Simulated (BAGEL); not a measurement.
**C2H3Ga (SMILES C#[C][GaH2]): HF/STO-3G (density fitting with qzvpp-jkfit)**

What is the vertical electron affinity of C2H3Ga at HF/STO-3G (density fitting with qzvpp-jkfit)? 

The calculation is run with BAGEL 1.2.2.

8 further runs of the same task are left out: 6 that didn't finish, 2 set aside as unsound or not needed.

## Step 1: The molecule

C2H3Ga: 6 atoms, total charge 0, spin state singlet. As SMILES, `C#[C][GaH2]`. Geometry: a GFN2-xTB relaxation, a rough one for these elements and not checked as a minimum.

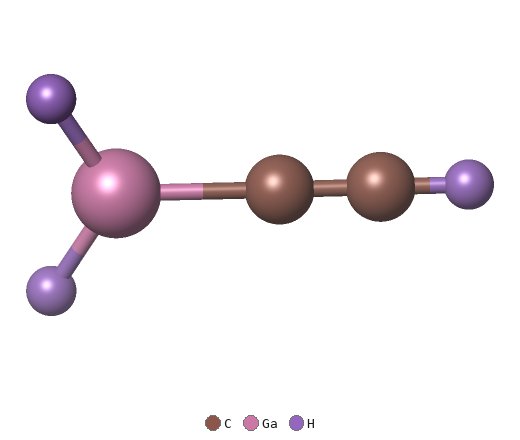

The structure, seen from a chosen angle (carbon brown, gallium pink, hydrogen purple).

## Step 2: The energy at HF/STO-3G (density fitting with qzvpp-jkfit)

The input, input.json:

```json
{ "bagel": [

{
  "title": "molecule",
  "basis": "sto-3g",
  "df_basis": "qzvpp-jkfit",
  "angstrom": true,
  "geometry": [
    { "atom": "C", "xyz": [      -1.256370,      -1.357360,      -0.255330 ] },
    { "atom": "C", "xyz": [      -0.442500,      -0.477160,      -0.092210 ] },
    { "atom": "Ga", "xyz": [       0.873340,       0.943230,       0.177850 ] },
    { "atom": "H", "xyz": [      -1.966750,      -2.125550,      -0.397950 ] },
    { "atom": "H", "xyz": [       1.802130,       1.373390,      -1.003130 ] },
    { "atom": "H", "xyz": [       0.990170,       1.643440,       1.570790 ] }
  ]
},

{
  "title": "hf",
  "charge": 0
},

{
  "title": "print",
  "file": "orbitals.molden",
  "orbitals": true
}

]}
```

Launch:

```console
$ BAGEL_NUM_THREADS=1 BAGEL input.json > input.out
```

The program printed:

```text
* using 1 threads per process

  ===============================================================
  ===============================================================

  *** Geometry ***

  { "atom" : "C", "xyz" : [     -2.374195,     -2.565039,     -0.482504 ] },
  { "atom" : "C", "xyz" : [     -0.836204,     -0.901702,     -0.174252 ] },
  { "atom" : "Ga", "xyz" : [      1.650373,      1.782446,      0.336088 ] },
  { "atom" : "H", "xyz" : [     -3.716619,     -4.016707,     -0.752017 ] },
  { "atom" : "H", "xyz" : [      3.405532,      2.595331,     -1.895641 ] },
  { "atom" : "H", "xyz" : [      1.871150,      3.105652,      2.968363 ] },

  Number of auxiliary basis functions:      470

  Since a DF basis is specified, we compute 2- and 3-index integrals:
    o Being stored without compression. Storage requirement is 0.004 GB

  Number of basis functions:       31
  Number of electrons      :       46

    * METHOD: MOLECULE                             0.15

  *** RHF ***

  === Nuclear Repulsion ===
   130.4824685351

      * DIIS with orbital gradients will be used.

  === RHF iteration (sto-3g) ===
      0      -1977.29420418          0.00725098           0.02
      1      -1977.32507873          0.00238552           0.02
      2      -1977.32765968          0.00166164           0.02
      3      -1977.32834639          0.00030381           0.02
      4      -1977.32840724          0.00015731           0.02
      5      -1977.32844014          0.00010300           0.02
      6      -1977.32846147          0.00007193           0.02
      7      -1977.32847876          0.00004707           0.02
      8      -1977.32848921          0.00001993           0.02
      9      -1977.32849055          0.00000893           0.02
     10      -1977.32849071          0.00000521           0.02
     11      -1977.32849074          0.00000149           0.02
     12      -1977.32849074          0.00000053           0.02
     13      -1977.32849074          0.00000033           0.02
     14      -1977.32849074          0.00000023           0.02
     15      -1977.32849074          0.00000015           0.02
     16      -1977.32849074          0.00000011           0.02
     17      -1977.32849074          0.00000007           0.02
     18      -1977.32849074          0.00000004           0.02
     19      -1977.32849074          0.00000003           0.02
     20      -1977.32849074          0.00000002           0.02
     21      -1977.32849074          0.00000002           0.02
     22      -1977.32849074          0.00000002           0.02
     23      -1977.32849074          0.00000001           0.02
    * SCF iteration converged.

    * Permanent dipole moment:
           (   -0.099596,    -0.107122,    -0.022505) a.u.

    * METHOD: HF                                   0.62

    * METHOD: PRINT                                0.00

  ===============================================================
```

It took 0.93 s on 1 thread of Arm Neoverse V2, shared host; peak memory 0.082 GiB.

## Step 3: The doublet anion, same level

input.json, as its differences from that of step 2:

```diff
@@ -6,3 +6,3 @@
   "df_basis": "qzvpp-jkfit",
-  "angstrom": true,
+  "angstrom": "true",
   "geometry": [
@@ -18,4 +18,5 @@
 {
-  "title": "hf",
-  "charge": 0
+  "title": "uhf",
+  "charge": -1,
+  "nopen": 1
 },
@@ -25,3 +26,3 @@
   "file": "orbitals.molden",
-  "orbitals": true
+  "orbitals": "true"
 }
```

Launch:

```console
$ BAGEL_NUM_THREADS=1 BAGEL input.json > input.out
```

The program printed:

```text
* using 1 threads per process

  ===============================================================
  ===============================================================

  *** Geometry ***

  { "atom" : "C", "xyz" : [     -2.374195,     -2.565039,     -0.482504 ] },
  { "atom" : "C", "xyz" : [     -0.836204,     -0.901702,     -0.174252 ] },
  { "atom" : "Ga", "xyz" : [      1.650373,      1.782446,      0.336088 ] },
  { "atom" : "H", "xyz" : [     -3.716619,     -4.016707,     -0.752017 ] },
  { "atom" : "H", "xyz" : [      3.405532,      2.595331,     -1.895641 ] },
  { "atom" : "H", "xyz" : [      1.871150,      3.105652,      2.968363 ] },

  Number of auxiliary basis functions:      470

  Since a DF basis is specified, we compute 2- and 3-index integrals:
    o Being stored without compression. Storage requirement is 0.004 GB

  Number of basis functions:       31
  Number of electrons      :       46

    * METHOD: MOLECULE                             0.16

  *** Open-shell HF ***

  === Nuclear Repulsion ===
   130.4824685351

      * DIIS with orbital gradients will be used.

  === UHF iteration (sto-3g) ===
      0      -1977.13874419          0.01815856           0.05
      1      -1977.18840969          0.00824588           0.05
      2      -1977.19422819          0.00687645           0.05
      3      -1977.19716675          0.00103442           0.05
      4      -1977.19821605          0.00032195           0.05
      5      -1977.19870457          0.00020029           0.05
      6      -1977.19921732          0.00014030           0.05
      7      -1977.19974121          0.00010237           0.05
      8      -1977.20014367          0.00008410           0.05
      9      -1977.20068613          0.00006962           0.05
     10      -1977.20106341          0.00005601           0.05
     11      -1977.20106045          0.00004683           0.05
     12      -1977.20117890          0.00002946           0.05
     13      -1977.20124167          0.00002037           0.05
     14      -1977.20125723          0.00001035           0.05
     15      -1977.20125800          0.00000711           0.05
     16      -1977.20125799          0.00000416           0.05
     17      -1977.20125801          0.00000306           0.04
     18      -1977.20125817          0.00000177           0.04
     19      -1977.20125822          0.00000144           0.04
     20      -1977.20125830          0.00000108           0.04
     21      -1977.20125836          0.00000072           0.05
     22      -1977.20125841          0.00000039           0.05
     23      -1977.20125843          0.00000029           0.05
     24      -1977.20125843          0.00000026           0.05
     25      -1977.20125843          0.00000020           0.05
     26      -1977.20125843          0.00000016           0.05
     27      -1977.20125843          0.00000008           0.05
     28      -1977.20125843          0.00000004           0.05
     29      -1977.20125843          0.00000002           0.05
     30      -1977.20125843          0.00000001           0.05
     31      -1977.20125843          0.00000001           0.05
    * SCF iteration converged.

    * S^2 (UHF) is 0.9723

    * Permanent dipole moment:
           (    0.185810,     0.199860,     0.037192) a.u.

    * METHOD: UHF                                  1.64

    * METHOD: PRINT                                0.00

  ===============================================================
```

It took 2 s on 1 thread of Arm Neoverse V2, shared host; peak memory 0.082 GiB.

## Step 4: Summary of results

At HF/STO-3G (density fitting with qzvpp-jkfit):

| quantity | value |
| --- | --- |
| singlet C2H3Ga: total energy | -1977.32849 Eh |
| singlet C2H3Ga: dipole moment | 0.38 D |
| singlet C2H3Ga: HOMO energy | -7.21 eV |
| singlet C2H3Ga: LUMO energy | 4.12 eV |
| singlet C2H3Ga: HOMO–LUMO gap | 11.33 eV |
| doublet anion: total energy | -1977.20126 Eh |
| doublet anion: ⟨S²⟩ | 0.972 |
| vertical electron affinity (to the doublet anion) | -3.462 eV |

In words: The anion lies 3.46 eV (80 kcal/mol) above the neutral: the electron isn't bound at this level, and such a value depends on the basis. Without diffuse functions anions come out too high. Hartree–Fock misses the correlation that binds many anions. In a minimal basis such a difference can be off by several eV, whatever the method. ⟨S²⟩ (doublet anion) is 0.97 where a pure doublet has 0.75: the reference is spin-contaminated.
